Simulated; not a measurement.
Molecular dynamics, with input and output: C$_{2}$H$_{6}$AlBO (part 1 of 3)

The run: molecular dynamics of C$_{2}$H$_{6}$AlBO. Method and program: UKS r2SCAN/6-31G*.

It belongs to a series of runs on one base structure; here: dynamics from the last frame of an earlier run. Figures and captions count atoms from 1; the log counts them from 0 in places.

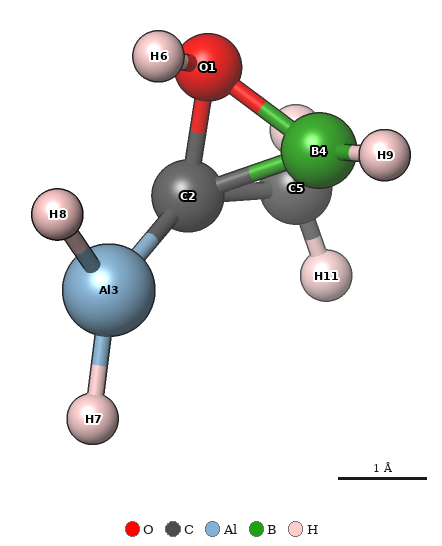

Fig. 1: The starting structure (ball-and-stick view, seen at a tilt; atoms are numbered from 1 in the order of the input). Sticks mark near contacts.

The input:
```yaml
crystal:
  periodic: [false, false, false]
  atoms:
    - { symbol: O, position_ang: [-1.138141, 0.030224, -0.939925] }
    - { symbol: C, position_ang: [0.218576, -0.416459, -0.351713] }
    - { symbol: Al, position_ang: [0.12318, -1.338596, 1.277247] }
    - { symbol: B, position_ang: [-0.302166, 1.172112, -0.224299] }
    - { symbol: C, position_ang: [0.91963, 0.731502, -1.109097] }
    - { symbol: H, position_ang: [-1.850556, -0.441604, -0.370756] }
    - { symbol: H, position_ang: [1.321488, -1.718542, 2.070231] }
    - { symbol: H, position_ang: [-1.40803, -1.706066, 1.690139] }
    - { symbol: H, position_ang: [-0.760099, 1.984748, 0.573256] }
    - { symbol: H, position_ang: [0.954813, 0.745423, -2.191917] }
    - { symbol: H, position_ang: [1.935606, 0.92267, -0.726066] }
magnetization:
  spin_polarized: true
basis:
  gaussian: { orbitals: "6-31G*" }
hamiltonian:
  xc: r2scan
md:
  timestep: 1.0
  n_steps: 150
  ensemble: nvt_nose_hoover
  temperature: 2000.0
  initial_velocities: maxwell_boltzmann
  seed: 101254
```

Run on 2 threads of Arm Neoverse N1, 16 GiB of memory available, shared host.

Launched with:
```bash
dft run input.yaml --threads 2 --pin off --max-ram 3072MiB --backend cpu --events-out ev --progress --plain --runs-dir out
```

Output:
```
Engine: dft, aarch64-unknown-linux-gnu
Functional definition: r2SCAN
  parameter k0 = 0.174
  parameter k1 = 0.065
  parameter a1 = 4.9479
  exchange = r2scan_x(k0 = k0, k1 = k1, a1 = a1)
  correlation = r2scan_c
1078 factors; their error is unknown
mean field evaluation 1: about -11479.1350 eV, gradient 3.5e1 eV
mean field evaluation 2: about -11464.1237 eV, gradient 6.1e1 eV
mean field evaluation 4: about -11485.1253 eV, gradient 4.5e0 eV
mean field evaluation 8: about -11485.2173 eV, gradient 1.8e-1 eV
mean field evaluation 16: about -11485.1465 eV, gradient 6.2e-5 eV
mean field -11485.14650776 eV, -422.0713492484 hartree, gradient 6.2e-5 eV, S^2 0.000000; 0 other end points of the search recorded, 0 dependent functions left out
the calculation of the forces begins
reference -11485.14652402 eV, -422.0713498459 hartree; 22, 22 occupied and 69, 69 virtual orbitals, 1078 factors
md step     0: t =     0.00 fs  T =  2000.0 K  F+E_penalty+E_count = -11485.14650776 eV  E_kin = 2.326680 eV  conserved = -11482.81982778 eV  (32 SCF iters)
these checks for a lower state are left out or cut short: starts, cluster_reference, orbital_swaps, neighbouring_geometries, increment
1078 factors; their error is unknown
mean field -11484.93046216 eV, -422.0634097190 hartree, gradient 2.6e-5 eV, S^2 0.000000; 0 other end points of the search recorded, 0 dependent functions left out
the calculation of the forces begins
reference -11484.93047846 eV, -422.0634103179 hartree; 22, 22 occupied and 69, 69 virtual orbitals, 1078 factors
md step     1: t =     1.00 fs  T =  1834.0 K  F+E_penalty+E_count = -11484.93046216 eV  E_kin = 2.133608 eV  conserved = -11482.79685892 eV  (35 SCF iters)
[... from here on the SCF iterations and repeated set-up lines of each step are left out, up to the last step ...]
md step     2: t =     2.00 fs  T =  1458.4 K  F+E_penalty+E_count = -11484.46573718 eV  E_kin = 1.696586 eV  conserved = -11482.76919471 eV  (35 SCF iters)
md step     3: t =     3.00 fs  T =  1222.4 K  F+E_penalty+E_count = -11484.17503354 eV  E_kin = 1.422094 eV  conserved = -11482.75309557 eV  (35 SCF iters)
md step     4: t =     4.00 fs  T =  1294.1 K  F+E_penalty+E_count = -11484.27744188 eV  E_kin = 1.505442 eV  conserved = -11482.77237257 eV  (35 SCF iters)
md step     5: t =     5.00 fs  T =  1458.3 K  F+E_penalty+E_count = -11484.49847330 eV  E_kin = 1.696515 eV  conserved = -11482.80268003 eV  (35 SCF iters)
md step     6: t =     6.00 fs  T =  1386.6 K  F+E_penalty+E_count = -11484.41352592 eV  E_kin = 1.613058 eV  conserved = -11482.80164366 eV  (35 SCF iters)
md step     7: t =     7.00 fs  T =  1148.4 K  F+E_penalty+E_count = -11484.10537341 eV  E_kin = 1.335967 eV  conserved = -11482.77107811 eV  (36 SCF iters)
md step     8: t =     8.00 fs  T =   982.5 K  F+E_penalty+E_count = -11483.93988253 eV  E_kin = 1.143026 eV  conserved = -11482.79904981 eV  (37 SCF iters)
md step     9: t =     9.00 fs  T =   835.1 K  F+E_penalty+E_count = -11483.73028697 eV  E_kin = 0.971455 eV  conserved = -11482.76157686 eV  (36 SCF iters)
md step    10: t =    10.00 fs  T =   912.9 K  F+E_penalty+E_count = -11483.83591084 eV  E_kin = 1.061969 eV  conserved = -11482.77733762 eV  (35 SCF iters)
md step    11: t =    11.00 fs  T =  1108.3 K  F+E_penalty+E_count = -11484.07851546 eV  E_kin = 1.289288 eV  conserved = -11482.79350409 eV  (35 SCF iters)
md step    12: t =    12.00 fs  T =  1190.6 K  F+E_penalty+E_count = -11484.16509252 eV  E_kin = 1.385045 eV  conserved = -11482.78544495 eV  (36 SCF iters)
md step    13: t =    13.00 fs  T =  1177.5 K  F+E_penalty+E_count = -11484.14932532 eV  E_kin = 1.369852 eV  conserved = -11482.78613941 eV  (35 SCF iters)
md step    14: t =    14.00 fs  T =  1076.2 K  F+E_penalty+E_count = -11484.03427258 eV  E_kin = 1.252030 eV  conserved = -11482.79022593 eV  (36 SCF iters)
md step    15: t =    15.00 fs  T =   898.8 K  F+E_penalty+E_count = -11483.81268396 eV  E_kin = 1.045658 eV  conserved = -11482.77627192 eV  (36 SCF iters)
md step    16: t =    16.00 fs  T =   902.4 K  F+E_penalty+E_count = -11483.78155451 eV  E_kin = 1.049848 eV  conserved = -11482.74222053 eV  (36 SCF iters)
md step    17: t =    17.00 fs  T =  1328.5 K  F+E_penalty+E_count = -11484.33396143 eV  E_kin = 1.545508 eV  conserved = -11482.80068122 eV  (35 SCF iters)
md step    18: t =    18.00 fs  T =  1629.6 K  F+E_penalty+E_count = -11484.71692842 eV  E_kin = 1.895733 eV  conserved = -11482.83581234 eV  (34 SCF iters)
md step    19: t =    19.00 fs  T =  1349.3 K  F+E_penalty+E_count = -11484.35601162 eV  E_kin = 1.569716 eV  conserved = -11482.80339640 eV  (35 SCF iters)
md step    20: t =    20.00 fs  T =   885.1 K  F+E_penalty+E_count = -11483.75358687 eV  E_kin = 1.029625 eV  conserved = -11482.74301196 eV  (35 SCF iters)
md step    21: t =    21.00 fs  T =   832.4 K  F+E_penalty+E_count = -11483.71515952 eV  E_kin = 0.968387 eV  conserved = -11482.76743308 eV  (35 SCF iters)
md step    22: t =    22.00 fs  T =  1038.2 K  F+E_penalty+E_count = -11483.97841528 eV  E_kin = 1.207791 eV  conserved = -11482.79317191 eV  (35 SCF iters)
md step    23: t =    23.00 fs  T =  1137.5 K  F+E_penalty+E_count = -11484.09340324 eV  E_kin = 1.323260 eV  conserved = -11482.79501051 eV  (35 SCF iters)
md step    24: t =    24.00 fs  T =  1026.6 K  F+E_penalty+E_count = -11483.96365550 eV  E_kin = 1.194238 eV  conserved = -11482.79670562 eV  (35 SCF iters)
md step    25: t =    25.00 fs  T =   809.2 K  F+E_penalty+E_count = -11483.66821322 eV  E_kin = 0.941362 eV  conserved = -11482.75630213 eV  (34 SCF iters)
md step    26: t =    26.00 fs  T =   856.5 K  F+E_penalty+E_count = -11483.74126932 eV  E_kin = 0.996433 eV  conserved = -11482.77636923 eV  (35 SCF iters)
md step    27: t =    27.00 fs  T =  1050.5 K  F+E_penalty+E_count = -11483.98157002 eV  E_kin = 1.222048 eV  conserved = -11482.79357163 eV  (34 SCF iters)
md step    28: t =    28.00 fs  T =  1162.0 K  F+E_penalty+E_count = -11484.09238194 eV  E_kin = 1.351744 eV  conserved = -11482.77773746 eV  (37 SCF iters)
md step    29: t =    29.00 fs  T =  1245.1 K  F+E_penalty+E_count = -11484.20447640 eV  E_kin = 1.448509 eV  conserved = -11482.79650992 eV  (36 SCF iters)
md step    30: t =    30.00 fs  T =  1175.4 K  F+E_penalty+E_count = -11484.11785664 eV  E_kin = 1.367374 eV  conserved = -11482.79460364 eV  (36 SCF iters)
md step    31: t =    31.00 fs  T =  1054.6 K  F+E_penalty+E_count = -11483.93415327 eV  E_kin = 1.226915 eV  conserved = -11482.75477297 eV  (37 SCF iters)
md step    32: t =    32.00 fs  T =  1175.3 K  F+E_penalty+E_count = -11484.10844693 eV  E_kin = 1.367293 eV  conserved = -11482.79223318 eV  (35 SCF iters)
md step    33: t =    33.00 fs  T =  1216.3 K  F+E_penalty+E_count = -11484.17915415 eV  E_kin = 1.415024 eV  conserved = -11482.81913600 eV  (36 SCF iters)
md step    34: t =    34.00 fs  T =   941.9 K  F+E_penalty+E_count = -11483.80075736 eV  E_kin = 1.095738 eV  conserved = -11482.76367887 eV  (36 SCF iters)
md step    35: t =    35.00 fs  T =   859.8 K  F+E_penalty+E_count = -11483.69698271 eV  E_kin = 1.000243 eV  conserved = -11482.75856868 eV  (36 SCF iters)
md step    36: t =    36.00 fs  T =  1056.3 K  F+E_penalty+E_count = -11483.95852047 eV  E_kin = 1.228859 eV  conserved = -11482.79499786 eV  (36 SCF iters)
md step    37: t =    37.00 fs  T =  1153.5 K  F+E_penalty+E_count = -11484.05826504 eV  E_kin = 1.341947 eV  conserved = -11482.78583379 eV  (37 SCF iters)
md step    38: t =    38.00 fs  T =  1139.4 K  F+E_penalty+E_count = -11484.03267595 eV  E_kin = 1.325506 eV  conserved = -11482.78114780 eV  (47 SCF iters)
md step    39: t =    39.00 fs  T =  1091.1 K  F+E_penalty+E_count = -11483.96951319 eV  E_kin = 1.269277 eV  conserved = -11482.77868044 eV  (37 SCF iters)
md step    40: t =    40.00 fs  T =  1065.6 K  F+E_penalty+E_count = -11483.93491666 eV  E_kin = 1.239668 eV  conserved = -11482.77813896 eV  (37 SCF iters)
md step    41: t =    41.00 fs  T =  1063.3 K  F+E_penalty+E_count = -11483.94233540 eV  E_kin = 1.237009 eV  conserved = -11482.79273503 eV  (38 SCF iters)
md step    42: t =    42.00 fs  T =  1002.7 K  F+E_penalty+E_count = -11483.86335743 eV  E_kin = 1.166436 eV  conserved = -11482.78884214 eV  (37 SCF iters)
md step    43: t =    43.00 fs  T =   931.7 K  F+E_penalty+E_count = -11483.76484724 eV  E_kin = 1.083884 eV  conserved = -11482.77723365 eV  (37 SCF iters)
md step    44: t =    44.00 fs  T =  1003.3 K  F+E_penalty+E_count = -11483.85085377 eV  E_kin = 1.167204 eV  conserved = -11482.78440542 eV  (37 SCF iters)
md step    45: t =    45.00 fs  T =  1062.7 K  F+E_penalty+E_count = -11483.93687895 eV  E_kin = 1.236310 eV  conserved = -11482.80624908 eV  (38 SCF iters)
md step    46: t =    46.00 fs  T =   862.9 K  F+E_penalty+E_count = -11483.67011125 eV  E_kin = 1.003901 eV  conserved = -11482.77660003 eV  (38 SCF iters)
md step    47: t =    47.00 fs  T =   631.6 K  F+E_penalty+E_count = -11483.37817125 eV  E_kin = 0.734724 eV  conserved = -11482.75760186 eV  (38 SCF iters)
md step    48: t =    48.00 fs  T =   613.3 K  F+E_penalty+E_count = -11483.35202505 eV  E_kin = 0.713442 eV  conserved = -11482.75598388 eV  (38 SCF iters)
md step    49: t =    49.00 fs  T =   843.7 K  F+E_penalty+E_count = -11483.62719767 eV  E_kin = 0.981526 eV  conserved = -11482.76700306 eV  (37 SCF iters)
md step    50: t =    50.00 fs  T =  1171.1 K  F+E_penalty+E_count = -11484.02853291 eV  E_kin = 1.362445 eV  conserved = -11482.79300479 eV  (37 SCF iters)
md step    51: t =    51.00 fs  T =  1275.9 K  F+E_penalty+E_count = -11484.17166853 eV  E_kin = 1.484356 eV  conserved = -11482.82115169 eV  (37 SCF iters)
md step    52: t =    52.00 fs  T =   983.3 K  F+E_penalty+E_count = -11483.78006974 eV  E_kin = 1.143893 eV  conserved = -11482.77652425 eV  (37 SCF iters)
md step    53: t =    53.00 fs  T =   835.6 K  F+E_penalty+E_count = -11483.56904141 eV  E_kin = 0.972075 eV  conserved = -11482.74267501 eV  (36 SCF iters)
md step    54: t =    54.00 fs  T =  1169.5 K  F+E_penalty+E_count = -11484.00162971 eV  E_kin = 1.360474 eV  conserved = -11482.79292813 eV  (36 SCF iters)
md step    55: t =    55.00 fs  T =  1469.2 K  F+E_penalty+E_count = -11484.36307525 eV  E_kin = 1.709201 eV  conserved = -11482.81377360 eV  (36 SCF iters)
md step    56: t =    56.00 fs  T =  1398.3 K  F+E_penalty+E_count = -11484.24986866 eV  E_kin = 1.626726 eV  conserved = -11482.79199300 eV  (37 SCF iters)
md step    57: t =    57.00 fs  T =  1115.6 K  F+E_penalty+E_count = -11483.88747772 eV  E_kin = 1.297821 eV  conserved = -11482.76646421 eV  (36 SCF iters)
md step    58: t =    58.00 fs  T =   908.1 K  F+E_penalty+E_count = -11483.63020037 eV  E_kin = 1.056481 eV  conserved = -11482.75705248 eV  (36 SCF iters)
md step    59: t =    59.00 fs  T =   893.5 K  F+E_penalty+E_count = -11483.61686960 eV  E_kin = 1.039459 eV  conserved = -11482.76668226 eV  (37 SCF iters)
md step    60: t =    60.00 fs  T =   957.8 K  F+E_penalty+E_count = -11483.70557172 eV  E_kin = 1.114262 eV  conserved = -11482.78681725 eV  (35 SCF iters)
md step    61: t =    61.00 fs  T =   975.4 K  F+E_penalty+E_count = -11483.69205706 eV  E_kin = 1.134775 eV  conserved = -11482.75943289 eV  (35 SCF iters)
md step    62: t =    62.00 fs  T =  1226.5 K  F+E_penalty+E_count = -11483.98211696 eV  E_kin = 1.426779 eV  conserved = -11482.76520270 eV  (35 SCF iters)
md step    63: t =    63.00 fs  T =  1574.9 K  F+E_penalty+E_count = -11484.44361571 eV  E_kin = 1.832170 eV  conserved = -11482.83126799 eV  (36 SCF iters)
md step    64: t =    64.00 fs  T =  1408.4 K  F+E_penalty+E_count = -11484.21275551 eV  E_kin = 1.638424 eV  conserved = -11482.80486030 eV  (45 SCF iters)
md step    65: t =    65.00 fs  T =  1005.5 K  F+E_penalty+E_count = -11483.66385972 eV  E_kin = 1.169778 eV  conserved = -11482.73337413 eV  (36 SCF iters)
md step    66: t =    66.00 fs  T =  1059.6 K  F+E_penalty+E_count = -11483.74424246 eV  E_kin = 1.232650 eV  conserved = -11482.75850911 eV  (35 SCF iters)
md step    67: t =    67.00 fs  T =  1402.2 K  F+E_penalty+E_count = -11484.17780197 eV  E_kin = 1.631211 eV  conserved = -11482.80274103 eV  (35 SCF iters)
md step    68: t =    68.00 fs  T =  1508.1 K  F+E_penalty+E_count = -11484.28696916 eV  E_kin = 1.754438 eV  conserved = -11482.79971542 eV  (36 SCF iters)
md step    69: t =    69.00 fs  T =  1272.0 K  F+E_penalty+E_count = -11483.99697355 eV  E_kin = 1.479757 eV  conserved = -11482.79503843 eV  (35 SCF iters)
md step    70: t =    70.00 fs  T =   835.8 K  F+E_penalty+E_count = -11483.44025718 eV  E_kin = 0.972268 eV  conserved = -11482.75397293 eV  (36 SCF iters)
md step    71: t =    71.00 fs  T =   709.3 K  F+E_penalty+E_count = -11483.26916930 eV  E_kin = 0.825191 eV  conserved = -11482.73605064 eV  (35 SCF iters)
md step    72: t =    72.00 fs  T =  1024.0 K  F+E_penalty+E_count = -11483.68138213 eV  E_kin = 1.191221 eV  conserved = -11482.78919749 eV  (35 SCF iters)
md step    73: t =    73.00 fs  T =  1275.7 K  F+E_penalty+E_count = -11483.96195770 eV  E_kin = 1.484068 eV  conserved = -11482.78629823 eV  (36 SCF iters)
md step    74: t =    74.00 fs  T =  1320.6 K  F+E_penalty+E_count = -11484.00606489 eV  E_kin = 1.536340 eV  conserved = -11482.78882569 eV  (38 SCF iters)
md step    75: t =    75.00 fs  T =  1143.8 K  F+E_penalty+E_count = -11483.79160900 eV  E_kin = 1.330609 eV  conserved = -11482.79034963 eV  (37 SCF iters)
md step    76: t =    76.00 fs  T =   864.9 K  F+E_penalty+E_count = -11483.41809134 eV  E_kin = 1.006172 eV  conserved = -11482.74971884 eV  (37 SCF iters)
md step    77: t =    77.00 fs  T =   878.0 K  F+E_penalty+E_count = -11483.43784082 eV  E_kin = 1.021361 eV  conserved = -11482.76171869 eV  (37 SCF iters)
md step    78: t =    78.00 fs  T =  1089.8 K  F+E_penalty+E_count = -11483.71693345 eV  E_kin = 1.267753 eV  conserved = -11482.80293758 eV  (38 SCF iters)
md step    79: t =    79.00 fs  T =  1073.5 K  F+E_penalty+E_count = -11483.67376116 eV  E_kin = 1.248857 eV  conserved = -11482.78813130 eV  (38 SCF iters)
md step    80: t =    80.00 fs  T =   991.4 K  F+E_penalty+E_count = -11483.53097330 eV  E_kin = 1.153327 eV  conserved = -11482.75001022 eV  (37 SCF iters)
md step    81: t =    81.00 fs  T =  1091.8 K  F+E_penalty+E_count = -11483.67931262 eV  E_kin = 1.270156 eV  conserved = -11482.79084218 eV  (37 SCF iters)
md step    82: t =    82.00 fs  T =  1073.9 K  F+E_penalty+E_count = -11483.63432529 eV  E_kin = 1.249315 eV  conserved = -11482.77648176 eV  (37 SCF iters)
md step    83: t =    83.00 fs  T =   960.2 K  F+E_penalty+E_count = -11483.47373641 eV  E_kin = 1.117072 eV  conserved = -11482.75741581 eV  (37 SCF iters)
md step    84: t =    84.00 fs  T =   959.2 K  F+E_penalty+E_count = -11483.46268992 eV  E_kin = 1.115887 eV  conserved = -11482.75640011 eV  (37 SCF iters)
md step    85: t =    85.00 fs  T =  1098.6 K  F+E_penalty+E_count = -11483.62882805 eV  E_kin = 1.278076 eV  conserved = -11482.76992575 eV  (37 SCF iters)
md step    86: t =    86.00 fs  T =  1231.7 K  F+E_penalty+E_count = -11483.78916844 eV  E_kin = 1.432904 eV  conserved = -11482.78636720 eV  (36 SCF iters)
md step    87: t =    87.00 fs  T =  1242.6 K  F+E_penalty+E_count = -11483.77743801 eV  E_kin = 1.445517 eV  conserved = -11482.77369545 eV  (37 SCF iters)
md step    88: t =    88.00 fs  T =  1258.6 K  F+E_penalty+E_count = -11483.78980089 eV  E_kin = 1.464154 eV  conserved = -11482.77927875 eV  (36 SCF iters)
md step    89: t =    89.00 fs  T =  1328.8 K  F+E_penalty+E_count = -11483.85268692 eV  E_kin = 1.545834 eV  conserved = -11482.77280503 eV  (36 SCF iters)
```

Run time: the r2SCAN/6-31G* dynamics run behind this (11 atoms in its input) took 26 min of wall time on 2 threads of Arm Neoverse N1. The machine was shared, and the program was a development build.
